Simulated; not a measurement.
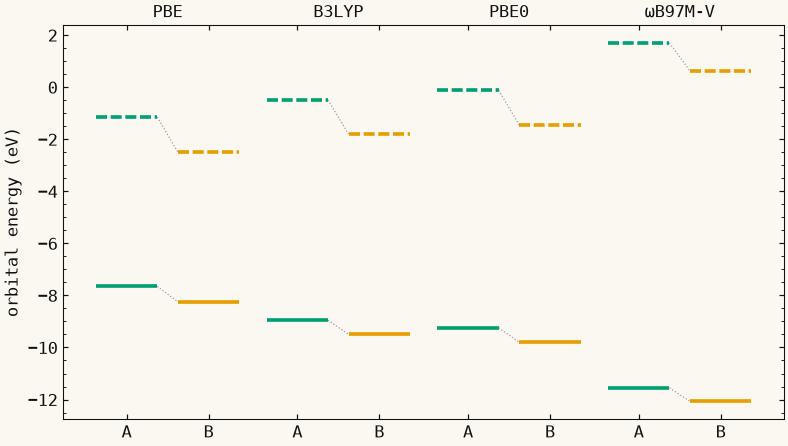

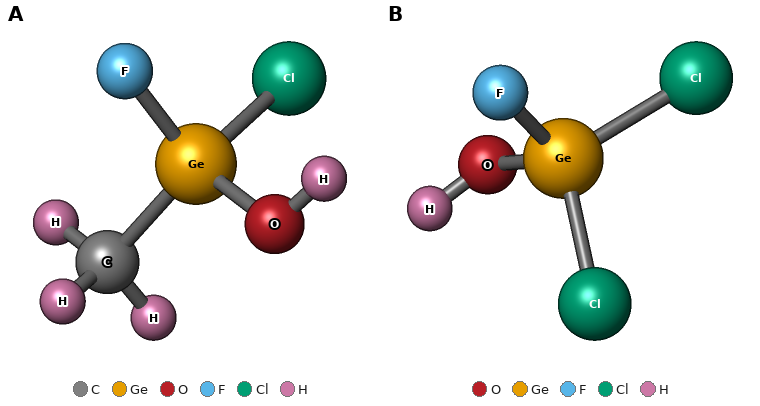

One change: A, CH₄ClFGeO (SMILES [CH3][Ge@]([OH])([F])[Cl]), becomes B, GeHOCl₂F (SMILES [OH][Ge]([F])([Cl])[Cl]). CH₃ on Ge is replaced by Cl. HOMO (solid) and LUMO (dashed) computed in def2-TZVPP at PBE0-D4/def2-TZVP geometries, both minima by their frequencies, gas phase. Empty levels above zero depend strongly on the basis.

### What does the change do to HOMO and LUMO?

PBE: the HOMO falls by 0.59 eV, the LUMO falls by 1.34 eV, and the separation goes from 6.50 to 5.75 eV. B3LYP: the HOMO falls by 0.54 eV, the LUMO falls by 1.31 eV, and the separation goes from 8.46 to 7.69 eV. PBE0: the HOMO falls by 0.55 eV, the LUMO falls by 1.33 eV, and the separation goes from 9.12 to 8.34 eV. ωB97M-V: the HOMO falls by 0.52 eV, the LUMO falls by 1.07 eV, and the separation goes from 13.25 to 12.70 eV.

### Do the functionals agree on the effect?

They agree on the direction for both levels; the HOMO shift lies between −0.59 and −0.52 eV and the LUMO shift between −1.34 and −1.07 eV, while the separations themselves differ by up to 6.9 eV between functionals.
